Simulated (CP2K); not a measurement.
# C3HOP (SMILES C#CP=C=O): GFN2-xTB

Aim: the energy difference between two shapes of C3HOP at GFN2-xTB, from 2 runs. 

Program for the calculation: CP2K 2026.2.

2 further runs of the same task are left out: 2 set aside as unsound or not needed.

## Step 1: The molecule

The species is C3HOP (6 atoms), meant as a singlet with charge 0. As SMILES, `C#CP=C=O`. Geometry: relaxed at GFN2-xTB.

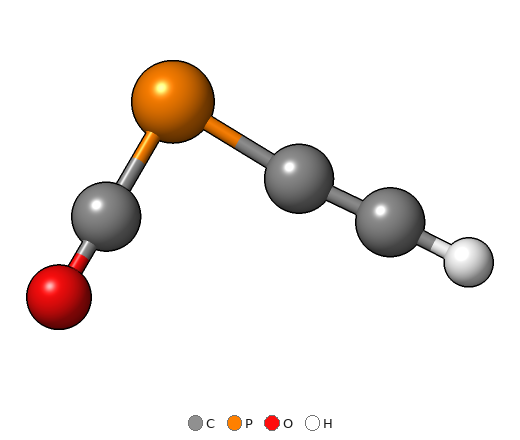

Viewed from a chosen angle; carbon grey, phosphorus orange, oxygen red, hydrogen white.

## Step 2: A single-point energy at GFN2-xTB

Input file mol.inp:

```
&GLOBAL
  PROJECT_NAME mol
  RUN_TYPE ENERGY
  PRINT_LEVEL MEDIUM
&END

&FORCE_EVAL
  METHOD QS
  &DFT
    &QS
      METHOD XTB
      EPS_DEFAULT 1.0E-10
      &XTB
        GFN_TYPE TBLITE
        &TBLITE
          METHOD GFN2
        &END
        CHECK_ATOMIC_CHARGES F
      &END
    &END
    &POISSON
      PERIODIC NONE
      POISSON_SOLVER ANALYTIC
    &END
    &SCF
      SCF_GUESS ATOMIC
      EPS_SCF 1.0E-06
      MAX_SCF 150
      ADDED_MOS 8
      &DIAGONALIZATION
        ALGORITHM STANDARD
      &END
      &MIXING
        METHOD DIRECT_P_MIXING
        ALPHA 0.4
      &END
      &SMEAR ON
        METHOD FERMI_DIRAC
        ELECTRONIC_TEMPERATURE [K] 300
      &END
    &END
    &PRINT
      &MOMENTS
        PERIODIC F
        REFERENCE COM
        MAX_MOMENT 1
      &END
      &MO ON
        ENERGIES T
        OCCUPATION_NUMBERS T
        NDIGITS 6
        &EACH
          QS_SCF 0
        &END
        ADD_LAST NUMERIC
      &END
      &HIRSHFELD OFF
      &END
    &END
  &END
  &SUBSYS
    &CELL
      ABC 19.8 18.6 18.4
      PERIODIC NONE
    &END
    &COORD
      SCALED T
      C    0.54659747   0.55296613   0.53388043
      C    0.48935606   0.53327312   0.54300924
      P    0.40540707   0.50977849   0.56509565
      C    0.40432727   0.46338226   0.48860163
      O    0.40334798   0.43074570   0.43490435
      H    0.59665202   0.56925430   0.52455163
    &END
  &END
&END
```

Started as:

```console
$ OMP_NUM_THREADS=1 cp2k.psmp mol.inp > mol.out
```

The log of the run:

```text
CP2K| version string:                                       CP2K version 2026.2
[...]
 GLOBAL| Method name                                                        CP2K
[...]
 GLOBAL| Run type                                                         ENERGY
[...]
                             - Atoms:                                          6
[...]
                             - Spherical basis functions:                     26
[...]
 Number of electrons:                                                         24
[...]
  *** SCF run converged in    16 steps ***
[...]
  Fermi energy:                                                -0.32619057259579
[...]
 TB_DIPOLE| Moment [Debye]          0.36457328       0.66626766       0.85196191
 TB_DIPOLE| Derivative [a.u.]       0.00000000       0.00000000       0.00000000
[...]
 ENERGY| Total FORCE_EVAL ( QS ) energy [hartree]            -13.383997241364639
[...]
```

Run time: 0.22 s. Hardware: 1 thread of Arm Neoverse V2, shared host.

## Step 3: The distorted shape

Input file molecule.inp:

```
&FORCE_EVAL
   METHOD Quickstep
   &DFT
      &QS
         METHOD XTB
         EPS_DEFAULT 1.0E-10
         &XTB
            GFN_TYPE TBLITE
            &TBLITE
               METHOD GFN2
            &END TBLITE
            CHECK_ATOMIC_CHARGES F
         &END XTB
      &END QS
      &POISSON
         PERIODIC NONE
         POISSON_SOLVER ANALYTIC
      &END POISSON
      &SCF
         SCF_GUESS ATOMIC
         EPS_SCF 1.0E-06
         MAX_SCF 150
         ADDED_MOS 8
         &DIAGONALIZATION
            ALGORITHM STANDARD
         &END DIAGONALIZATION
         &MIXING
            METHOD DIRECT_P_MIXING
            ALPHA 0.4
         &END MIXING
         &SMEAR ON
            METHOD FERMI_DIRAC
            ELECTRONIC_TEMPERATURE [K] 300
         &END SMEAR
      &END SCF
      &PRINT
         &MOMENTS
            PERIODIC F
            REFERENCE COM
            MAX_MOMENT 1
         &END MOMENTS
         &MO ON
            ENERGIES T
            OCCUPATION_NUMBERS T
            NDIGITS 6
            &EACH
               QS_SCF 0
            &END EACH
            ADD_LAST NUMERIC
         &END MO
         &HIRSHFELD OFF
         &END HIRSHFELD
      &END PRINT
   &END DFT
   # atoms, cell and kinds
   &SUBSYS
      # box in angstrom
      &CELL
         ABC 19.8 18.6 18.3
         PERIODIC NONE
      &END CELL
      &COORD
         SCALED T
         C    0.54504268   0.55244957   0.53141347
         C    0.49001944   0.52962134   0.54480795
         P    0.40360520   0.50695038   0.56283555
         C    0.40287530   0.45941081   0.48713954
         O    0.40334086   0.43059140   0.43716445
         H    0.59712470   0.56940860   0.52705538
      &END COORD
   &END SUBSYS
&END FORCE_EVAL

&GLOBAL
   PROJECT molecule
   RUN_TYPE ENERGY
   PRINT_LEVEL MEDIUM
&END GLOBAL
```

Started as:

```console
$ OMP_NUM_THREADS=1 cp2k.psmp -i molecule.inp > molecule.out 2>&1
```

The log of the run:

```text
CP2K| version string:                                       CP2K version 2026.2
[...]
 GLOBAL| Method name                                                        CP2K
[...]
 GLOBAL| Run type                                                         ENERGY
[...]
                             - Atoms:                                          6
[...]
                             - Spherical basis functions:                     26
[...]
 Number of electrons:                                                         24
[...]
  *** SCF run converged in    18 steps ***
[...]
  Fermi energy:                                                -0.30629085469338
[...]
 TB_DIPOLE| Moment [Debye]          0.18273612      -0.02919036      -0.09252254
 TB_DIPOLE| Derivative [a.u.]       0.00000000       0.00000000       0.00000000
[...]
 ENERGY| Total FORCE_EVAL ( QS ) energy [hartree]            -13.359395185021176
[...]
```

It took 0.22 s on 1 thread of Arm Neoverse V2, shared host.

## Step 4: Outcome

At GFN2-xTB:

| quantity | value |
| --- | --- |
| first shape: total energy | -13.38400 Eh |
| first shape: dipole moment (from atomic charges alone) | 1.14 D |
| first shape: HOMO energy | -10.18 eV |
| first shape: LUMO energy | -7.98 eV |
| first shape: HOMO–LUMO gap | 2.20 eV |
| distorted shape: total energy | -13.35940 Eh |
| distorted shape: dipole moment (from atomic charges alone) | 0.21 D |
| distorted shape: HOMO energy | -9.95 eV |
| distorted shape: LUMO energy | -7.44 eV |
| distorted shape: HOMO–LUMO gap | 2.52 eV |
| energy change with the atoms displaced | 0.669 eV |

In words: With the atoms displaced the energy rises by 0.67 eV (64.6 kJ/mol). The dipole (first shape) comes from point charges on the atoms alone, without atomic dipoles, so it is partial. The dipole (distorted shape) comes from point charges on the atoms alone, without atomic dipoles, so it is partial.
